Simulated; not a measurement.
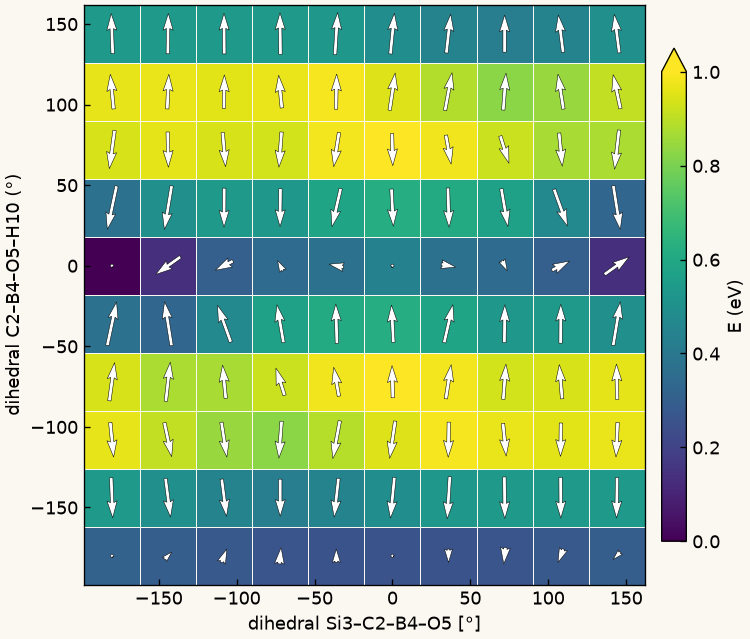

Energy landscape of CH₅BO₂Si, SMILES O=C([SiH3])BO. The first coordinate is: dihedral Si3–C2–B4–O5; the second: dihedral C2–B4–O5–H10. Nothing is relaxed (all other coordinates rigid). Grid: 10 × 10 points. Points are written as (first, second). Energies: eV, counted from the lowest grid point. Energies and slopes of some neighbouring points disagree (a jump in structure or state, or too coarse a mesh). The calculation used an electronic-structure code, RKS r2SCAN-D4/def2-SVP.

Drawn: one coloured cell a grid point, arrows along the force (downhill), their lengths compressed, one colour for all values above the top of the scale. 

Q: What does the map say about the system?

A: The lowest grid point is at (−180°, 0°). Some other grid points that lie below all their computed neighbours, which need not make them true minima: (0°, −180°) (0.26 eV higher). The highest grid point, (0°, 72°), lies 1.00 eV above the lowest. At the lowest point O1···H10 is 2.04 Å, a hydrogen-bond distance.

The whole map (100 points run) took 11 min on 1 thread of Arm Neoverse V2, with other jobs on the host.
